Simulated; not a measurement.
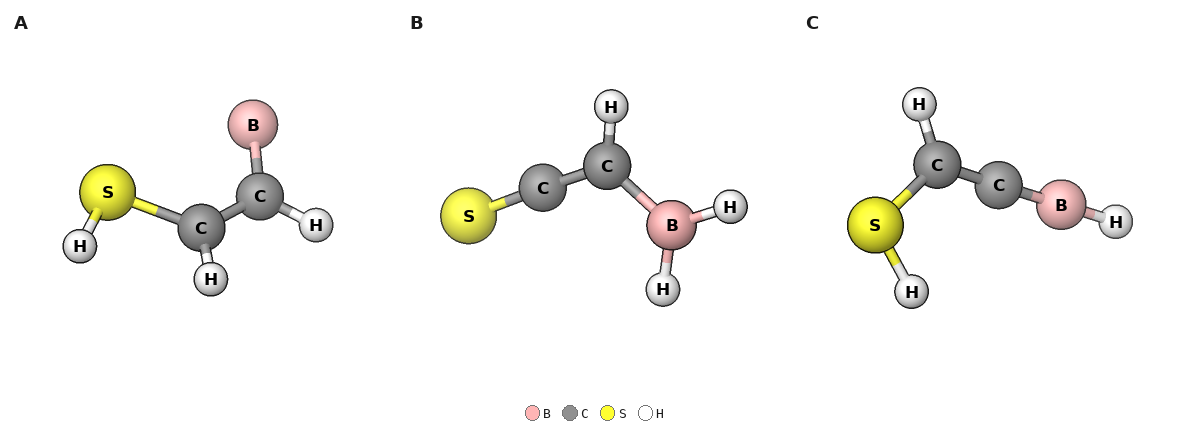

3 stationary structures of one formula. Geometries: PBE0-D4/def2-TZVP. Electronic energies: RHF-CCSD(T) (frozen core)/def2-TZVPP, without zero-point energy. No frequency run is at hand to confirm each as a minimum. Each is one conformer, not always the lowest.

Question: Which structure is the most stable?

Answer: B is lowest (Cs); C lies 122.1 kJ/mol above it (Cs), A lies 239.1 kJ/mol above it (Cs).

Time and hardware: 3 timed runs behind this (CCSD(T)/def2-TZVPP; inputs of 7 atoms) took 26 to 34 s of wall time each, on 2 threads of Arm Neoverse V2. The hosts were shared with other jobs. The program was a development build.
